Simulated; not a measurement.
CH₅BSi₂: geometry relaxation (part 2 of 2)

The same run, continued: CH₅BSi₂; RKS PBE-D4/STO-3G. It belongs to a series of runs on one base structure; here: end point B relaxed.

Geometry of the input (Å):
```
B  0.5315  2.7748  -0.3734
Si -0.2901  1.1737  -0.0810
C  0.5044  -0.5054  0.0364
Si -0.2810  -2.0798  0.1651
H  1.0240  3.7896  -0.1146
H  -0.5371  -0.4631  -0.2822
H  1.5883  -0.4825  0.0821
H  0.4005  -3.3617  0.3304
H  -1.7260  -2.2756  0.1051
```

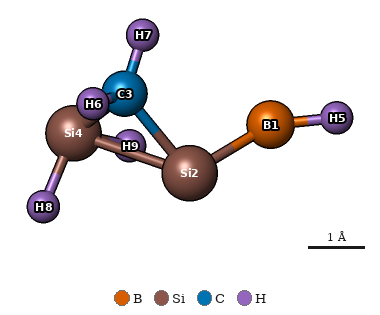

*The geometry at step 25 of the log (ball-and-stick view, seen at a tilt; atoms are numbered from 1 in the order of the input).*

**Trajectory as extended XYZ, continued**
```
9
Properties=species:S:1:pos:R:3:forces:R:3 step=8 energy=-17327.88403
B     0.6552    2.5504   -0.1600    0.1446   0.0541   0.1636
Si   -0.3842    1.2526    0.5253   -0.0976  -0.1271  -0.1682
C     0.3133   -0.4569    0.0471   -0.2278   0.3552  -0.1138
Si   -0.3324   -2.1111    0.6423   -0.2568  -0.4055  -0.0034
H     0.8632    3.6805   -0.4317   -0.0495  -0.0141  -0.0517
H     0.0218   -0.4481   -1.0405    0.0532  -0.1315   0.2535
H     1.4102   -0.4392    0.0873    0.2510  -0.0332  -0.1572
H     0.4184   -3.1974   -0.0345   -0.1563   0.2628   0.0373
H    -1.7510   -2.2607    0.2326    0.3391   0.0393   0.0400
9
Properties=species:S:1:pos:R:3:forces:R:3 step=9 energy=-17327.92204
B     0.7042    2.5630   -0.0626   -0.1571  -0.1333   0.0259
Si   -0.4504    1.2556    0.4362    0.1989  -0.0260  -0.2606
C     0.2893   -0.4496    0.0230    0.1066   0.4502   0.0091
Si   -0.3252   -2.1068    0.6795    0.3441   0.1586   0.3921
H     0.8962    3.6764   -0.4118    0.0230  -0.0089   0.0740
H    -0.0090   -0.5291   -1.0566   -0.0630  -0.0900   0.1622
H     1.3942   -0.4173    0.0308   -0.0653  -0.0397  -0.0076
H     0.4111   -3.1493   -0.0212    0.1891  -0.2503  -0.2353
H    -1.6959   -2.2729    0.2505   -0.5764  -0.0606  -0.1599
9
Properties=species:S:1:pos:R:3:forces:R:3 step=11 energy=-17327.96926
B     0.7128    2.5866    0.0100   -0.4067  -0.3483  -0.0034
Si   -0.5342    1.2543    0.1603    0.4434   0.2174  -0.0668
C     0.2871   -0.4291   -0.0110   -0.4123  -0.1030  -0.7968
Si   -0.2745   -2.0892    0.7530   -0.1929  -0.0921  -0.2347
H     0.9611    3.7126   -0.2557    0.0210   0.0090   0.0770
H    -0.0293   -0.7225   -1.0751    0.2857   0.1932   0.8010
H     1.3865   -0.3794   -0.0101    0.0941  -0.0010  -0.0360
H     0.4108   -3.1094   -0.0815   -0.1179   0.1049   0.1435
H    -1.7058   -2.2540    0.3779    0.2858   0.0199   0.1161
9
Properties=species:S:1:pos:R:3:forces:R:3 step=13 energy=-17328.04203
B     0.6417    2.5870    0.0988    0.1112   0.2486  -0.1019
Si   -0.5014    1.2213   -0.2017   -0.0327  -0.0683   0.0785
C     0.3337   -0.4503   -0.1862    0.0210   0.0296  -0.1357
Si   -0.2380   -1.9969    0.7987   -0.0152  -0.0145   0.0243
H     0.8907    3.7502    0.0747   -0.0957  -0.2166   0.0858
H     0.0580   -0.8861   -1.1789    0.0426  -0.0385  -0.0185
H     1.4347   -0.3934   -0.1649    0.0008   0.0033   0.0301
H     0.2906   -3.1406    0.0244   -0.0332   0.0263   0.0226
H    -1.6955   -2.1211    0.6030    0.0011   0.0300   0.0149
9
Properties=species:S:1:pos:R:3:forces:R:3 step=15 energy=-17328.06962
B     0.5810    2.5546    0.1559   -0.2869   0.0384  -0.1840
Si   -0.4644    1.1627   -0.4285    0.3468   0.3233   0.2680
C     0.4158   -0.4843   -0.3212    0.0153  -0.0322  -0.1384
Si   -0.1924   -1.9196    0.8218   -0.1465  -0.1225  -0.0964
H     0.7388    3.7337    0.3147   -0.0794  -0.4727  -0.0236
H     0.1804   -1.0150   -1.2771    0.0802   0.0352   0.0589
H     1.5149   -0.4056   -0.2644   -0.0285   0.0103   0.0068
H     0.1181   -3.1612    0.0628   -0.0951   0.1806   0.0895
H    -1.6775   -1.8954    0.8039    0.1941   0.0395   0.0191
9
Properties=species:S:1:pos:R:3:forces:R:3 step=16 energy=-17328.10939
B     0.5248    2.5199    0.1757   -0.2816  -0.1673  -0.1571
Si   -0.4539    1.1152   -0.4738    0.2772   0.1927   0.2338
C     0.4770   -0.5034   -0.3590    0.0786  -0.0468  -0.1910
Si   -0.1586   -1.8998    0.8173   -0.3846  -0.2632  -0.2348
H     0.6440    3.6865    0.3647   -0.0166  -0.1375   0.0022
H     0.2788   -1.0503   -1.3131    0.0931   0.0427   0.0978
H     1.5722   -0.3994   -0.2735   -0.0389   0.0353  -0.0066
H    -0.0293   -3.1589    0.0184   -0.0791   0.3265   0.1997
H    -1.6405   -1.7399    0.9110    0.3518   0.0174   0.0560
9
Properties=species:S:1:pos:R:3:forces:R:3 step=18 energy=-17328.24049
B     0.3928    2.4404    0.2240    0.0162  -0.0196   0.0980
Si   -0.4370    1.0081   -0.5075   -0.0800  -0.2504  -0.0318
C     0.5952   -0.5492   -0.4236    0.2525  -0.0162  -0.1034
Si   -0.1105   -1.8815    0.7891   -0.7575  -0.3031  -0.4268
H     0.4826    3.6043    0.4024   -0.0552   0.0430  -0.0018
H     0.4872   -1.1018   -1.3818    0.0868   0.0224   0.0655
H     1.6737   -0.3848   -0.2623   -0.0312   0.0515  -0.0186
H    -0.3481   -3.0884   -0.0771    0.0528   0.4372   0.3155
H    -1.5213   -1.4772    1.1047    0.5156   0.0351   0.1033
9
Properties=species:S:1:pos:R:3:forces:R:3 step=20 energy=-17328.50527
B     0.2644    2.3232    0.2888   -0.0405  -0.0927   0.1081
Si   -0.4576    0.8702   -0.5263   -0.1149  -0.2783  -0.0093
C     0.7155   -0.5906   -0.4829    0.1920  -0.0862  -0.0241
Si   -0.1123   -1.8532    0.7241   -0.6817  -0.0133  -0.2465
H     0.3473    3.4995    0.4134   -0.0904  -0.0786  -0.0177
H     0.6951   -1.1371   -1.4453    0.1433   0.0180   0.0324
H     1.7652   -0.3600   -0.2367   -0.0614  -0.0124   0.0060
H    -0.6383   -2.9586   -0.1505    0.0118   0.5710   0.2614
H    -1.3648   -1.2232    1.2832    0.6417  -0.0275  -0.1105
9
Properties=species:S:1:pos:R:3:forces:R:3 step=21 energy=-17328.70637
B     0.1934    2.2430    0.3205   -0.0542  -0.1248   0.0991
Si   -0.4799    0.7826   -0.5296   -0.1025  -0.3908   0.0514
C     0.7755   -0.6139   -0.5077    0.2066  -0.0926  -0.0042
Si   -0.1078   -1.8330    0.6998   -0.8017   0.2428  -0.2355
H     0.2769    3.4240    0.4188   -0.1028  -0.1261  -0.0164
H     0.7970   -1.1588   -1.4694    0.1474   0.0286   0.0381
H     1.8066   -0.3502   -0.2216   -0.0605  -0.0128  -0.0054
H    -0.7880   -2.8377   -0.1877    0.0616   0.5652   0.2589
H    -1.2593   -1.0860    1.3448    0.7062  -0.0895  -0.1860
9
Properties=species:S:1:pos:R:3:forces:R:3 step=23 energy=-17329.19432
B     0.0645    2.0415    0.3755   -0.1442  -0.1646   0.0412
Si   -0.5484    0.5613   -0.4936   -0.0125  -0.1253  -0.0938
C     0.8954   -0.6539   -0.5519   -0.0607  -0.0375   0.1830
Si   -0.1401   -1.7363    0.6447   -0.3550   0.1310  -0.1665
H     0.1431    3.2283    0.4282   -0.0641  -0.1830  -0.0134
H     0.9768   -1.1917   -1.5094    0.1189  -0.0071  -0.0071
H     1.8852   -0.3348   -0.1983    0.0312  -0.0029   0.0077
H    -1.0270   -2.5408   -0.2447    0.0211   0.4856   0.1964
H    -1.0349   -0.8035    1.4174    0.4653  -0.0962  -0.1475
9
Properties=species:S:1:pos:R:3:forces:R:3 step=25 energy=-17329.41694
B    -0.0325    1.8832    0.3632   -0.1350   0.0600  -0.0965
Si   -0.5747    0.4362   -0.5930    0.1564   0.3534  -0.1862
C     0.9651   -0.6739   -0.5676   -0.0293  -0.0190  -0.0777
Si   -0.1759   -1.6694    0.5832   -0.4662   0.1646   0.1219
H     0.0304    3.0680    0.4519   -0.0203  -0.1299   0.0620
H     1.1296   -1.2053   -1.5200    0.0442  -0.0561   0.0978
H     1.9187   -0.3241   -0.1457   -0.0506  -0.0175   0.0161
H    -1.2551   -2.2286   -0.2624    0.1732   0.0770   0.2344
H    -0.7910   -0.7161    1.5582    0.3275  -0.4326  -0.1719
9
Properties=species:S:1:pos:R:3:forces:R:3 step=26 energy=-17329.49804
B    -0.0802    1.8669    0.3342   -0.0304  -0.0523  -0.2556
Si   -0.5372    0.4563   -0.7206    0.2503   0.1983   0.1253
C     0.9864   -0.6779   -0.5895    0.0253  -0.2042  -0.1360
Si   -0.2190   -1.6302    0.5303   -0.5456   0.8640   0.3818
H    -0.0381    3.0451    0.4929   -0.0828  -0.1237   0.1066
H     1.2094   -1.2455   -1.5120   -0.0149   0.0497   0.1204
H     1.9198   -0.3396   -0.1111   -0.1100  -0.0237  -0.0147
H    -1.3726   -2.1366   -0.2429    0.2537  -0.0088   0.2734
H    -0.6539   -0.7687    1.6866    0.2544  -0.6994  -0.6012
9
Properties=species:S:1:pos:R:3:forces:R:3 step=28 energy=-17329.80373
B    -0.1091    1.8174    0.2704   -0.3195   0.2060  -0.4250
Si   -0.3659    0.5291   -1.0219    0.3281   0.4283   0.9809
C     1.0575   -0.7166   -0.6753    0.0047  -0.8517   0.1624
Si   -0.3487   -1.3582    0.4521   -0.3923   1.8392   0.0446
H    -0.3069    2.9375    0.7255    0.0932  -1.0112  -0.2523
H     1.3333   -1.4069   -1.5065   -0.1847   0.2802   0.3167
H     1.9636   -0.4118   -0.1164   -0.1832  -0.0029  -0.1814
H    -1.5439   -2.0215   -0.1080    0.5441  -0.1610   0.3517
H    -0.4654   -0.7989    1.8478    0.1096  -0.7269  -0.9977
9
Properties=species:S:1:pos:R:3:forces:R:3 step=30 energy=-17330.53743
B    -0.1148    1.7926    0.2390   -0.2611  -0.0441  -0.1998
Si   -0.2501    0.6076   -1.1331    0.4127   0.7978  -0.2682
C     1.0619   -0.7586   -0.6641   -0.5103  -0.1783   0.3578
Si   -0.5060   -1.0086    0.3883   -0.1506  -0.2534   0.4146
H    -0.3891    2.8235    0.7960    0.0176  -0.5876  -0.0760
H     1.3047   -1.4661   -1.4747   -0.1855  -0.0354   0.1329
H     1.9743   -0.4376   -0.1367   -0.0614  -0.0235  -0.0630
H    -1.4698   -2.0865   -0.0091    0.6788   0.5138   0.2848
H    -0.3966   -0.8963    1.8624    0.0598  -0.1894  -0.5830
9
Properties=species:S:1:pos:R:3:forces:R:3 step=32 energy=-17331.15382
B    -0.2061    1.6140    0.2177   -0.4416  -0.1679   0.5251
Si   -0.0494    0.7312   -1.3309    0.6562  -0.4747  -0.5177
C     1.0398   -0.7596   -0.6537   -0.3645   0.2861  -0.3176
Si   -0.5196   -0.7603    0.4081    0.3351   0.3295   0.2027
H    -0.5435    2.5357    0.8947   -0.1204  -0.5495  -0.0148
H     1.1939   -1.5551   -1.4033   -0.0828   0.0484   0.1794
H     1.9844   -0.4895   -0.1591   -0.0062  -0.0645   0.0061
H    -1.3959   -1.8899    0.0436   -0.1210   0.4711   0.0504
H    -0.2890   -0.8564    1.8507    0.1452   0.1215  -0.1136
9
Properties=species:S:1:pos:R:3:forces:R:3 step=33 energy=-17331.53195
B    -0.2843    1.4979    0.2244   -0.2267  -0.4577  -0.3338
Si    0.0571    0.7536   -1.4197    0.5321   0.0111   0.4153
C     1.0492   -0.7616   -0.6623   -0.2573   0.5197  -0.5869
Si   -0.4913   -0.6454    0.4203    0.0067  -0.1522   0.3577
H    -0.6373    2.3724    0.9455   -0.1131  -0.4382  -0.1326
H     1.1618   -1.5921   -1.3800   -0.0093   0.0401   0.1872
H     2.0048   -0.5179   -0.1756   -0.0088  -0.1336   0.0849
H    -1.4247   -1.7323    0.0643   -0.1418   0.4983   0.1065
H    -0.2207   -0.8045    1.8510    0.2183   0.1125  -0.0984
9
Properties=species:S:1:pos:R:3:forces:R:3 step=35 energy=-17331.81305
B    -0.3918    1.4291    0.2220    0.1142   0.0097  -0.0438
Si    0.2844    0.8506   -1.3917   -0.0757  -0.1821   0.6840
C     1.0721   -0.7749   -0.7054    0.1517   0.2734  -0.2071
Si   -0.4352   -0.5946    0.4377   -0.1375   0.0574  -0.0411
H    -0.9358    2.2367    0.8958    0.1167  -0.2246  -0.3355
H     1.1319   -1.5946   -1.4435   -0.0310   0.0809   0.1158
H     2.0187   -0.7083   -0.1355   -0.1401  -0.0368  -0.1063
H    -1.5470   -1.5024    0.1685   -0.0240  -0.0310   0.0398
H     0.0173   -0.7715    1.8199    0.0257   0.0531  -0.1058
9
Properties=species:S:1:pos:R:3:forces:R:3 step=37 energy=-17331.79223 accepted=F
B    -0.4923    1.4444    0.2688    0.8276  -0.2041  -0.5006
Si    0.4279    0.9079   -1.2073   -0.2162   0.3025   0.1082
C     1.0975   -0.8007   -0.7250   -0.1154   0.3703   0.1423
Si   -0.4019   -0.5558    0.4451   -0.3565  -0.4221   0.3945
H    -1.1189    2.3055    0.7521   -0.0959  -0.1734  -0.0485
H     1.0436   -1.5818   -1.5002   -0.0059   0.0516  -0.0207
H     2.0457   -0.8779   -0.1650   -0.0286   0.0046  -0.0525
H    -1.5171   -1.4735    0.2149    0.0142  -0.0172  -0.0600
H     0.1300   -0.7982    1.7845   -0.0233   0.0877   0.0372
9
Properties=species:S:1:pos:R:3:forces:R:3 step=38 energy=-17331.85140
B    -0.4016    1.4309    0.2557    0.0101   0.0566   0.0377
Si    0.3553    0.8775   -1.2926   -0.0427   0.0302  -0.0036
C     1.0817   -0.7758   -0.7155    0.0334  -0.0394   0.0054
Si   -0.4299   -0.5864    0.4431   -0.0191   0.0226  -0.0254
H    -1.0280    2.2529    0.8055   -0.0015  -0.0479  -0.0207
H     1.0848   -1.5732   -1.4753    0.0078  -0.0131   0.0111
H     2.0311   -0.7854   -0.1549   -0.0123  -0.0166   0.0011
H    -1.5431   -1.5020    0.1957    0.0127   0.0055  -0.0014
H     0.0643   -0.7684    1.8062    0.0116   0.0020  -0.0042
9
Properties=species:S:1:pos:R:3:forces:R:3 step=40 energy=-17331.85199
B    -0.3976    1.4351    0.2591   -0.0008   0.0002  -0.0015
Si    0.3558    0.8797   -1.2906   -0.0006  -0.0005   0.0003
C     1.0826   -0.7774   -0.7160    0.0015   0.0023  -0.0013
Si   -0.4293   -0.5830    0.4414    0.0009   0.0001   0.0003
H    -1.0383    2.2473    0.8043    0.0007  -0.0003   0.0007
H     1.0835   -1.5762   -1.4743   -0.0005  -0.0002   0.0000
H     2.0309   -0.7915   -0.1541   -0.0020  -0.0016   0.0011
H    -1.5429   -1.4978    0.1955    0.0011   0.0000  -0.0003
H     0.0698   -0.7662    1.8025   -0.0003   0.0000   0.0007
```

**Summary**

| quantity | value |
| --- | --- |
| outcome | converged |
| total energy | −17331.8520 eV |
| mean-field energy | −17331.6144 eV |
| largest force (length of the vector) at the end | 0.003 eV/Å |
| hardware | 1 thread of Arm Neoverse V1, 24 GiB of memory available, shared host |
| wall time | 73 s |
| peak memory | 0.12 GiB |
